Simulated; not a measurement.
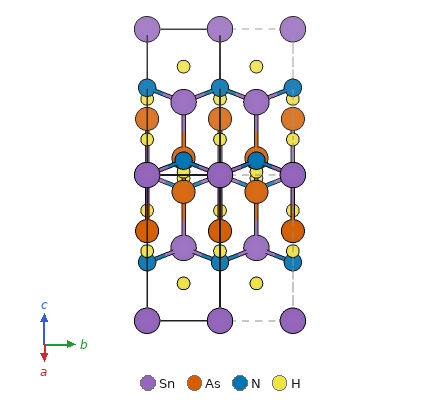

SnAs$_{2}$H$_{4}$N$_{2}$ (C2/m, No. 12): the end point of a relaxation with DFT, PAW plane waves, pbe; the starting structure was generated, so it need not be a known form of this composition.

```cif
data_structure
_symmetry_space_group_name_H-M 'C2/m'
_symmetry_Int_Tables_number 12
_cell_length_a 13.1876
_cell_length_b 3.2048
_cell_length_c 6.4246
_cell_angle_alpha 90.000
_cell_angle_beta 115.390
_cell_angle_gamma 90.000
_cell_volume 245.30
loop_
_atom_site_label
_atom_site_type_symbol
_atom_site_symmetry_multiplicity
_atom_site_Wyckoff_symbol
_atom_site_fract_x
_atom_site_fract_y
_atom_site_fract_z
_atom_site_occupancy
Sn1 Sn 2 a 0.00000 0.00000 0.00000 1
As1 As 4 i 0.91100 0.00000 0.52640 1
N1 N 4 i 0.61986 0.00000 0.02166 1
H1 H 4 i 0.63906 0.00000 0.88273 1
H2 H 4 i 0.69301 0.00000 0.17100 1
```

Question: What will a dark-field STEM-like image along [101] show? The image is simulated as a sum over atoms of Z^1.7, blurred by a 0.50 Å probe (no channelling). The display is stretched by a gamma of 0.65; percentages refer to the linear signal.

Answer: The columns repeat on a centred rectangular net of 3.20 × 6.41 Å (plane group c2mm). The brightest columns hold 1 Sn per repeat; in falling brightness follow 1 As + 1 N (about 55 %). Brightness is counted from the darkest point of the image. The H columns make no clear peak of their own: they are too faint or too near a brighter column. The shortest distance between visible columns is 1.46 Å in projection (between As + N columns). Along the beam the structure repeats every 11.94 Å (by the cell; the image doesn't show it).

```tsv
column	atoms along the beam per repeat	peak brightness
Sn	1 Sn	100 %
As + N	1 As, 1 N	55 %
H	2 H	<5 %
H	1 H	<5 %
```

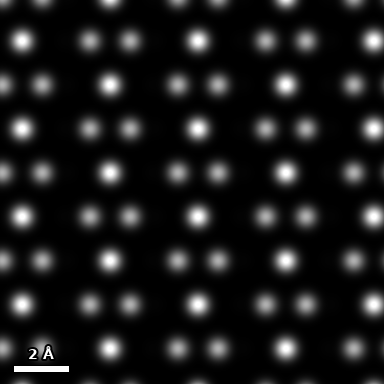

The simulated image.

Cost: the run behind this (9 atoms in its input) took 3.7 min on 2 threads of Arm Neoverse V2. Launch command: `dft run input.yaml --threads 2 --pin off --max-ram 3584MiB --backend cpu --events-out ev --progress --plain --runs-dir out`. The host was shared, so the time is rough. The program was a development build.
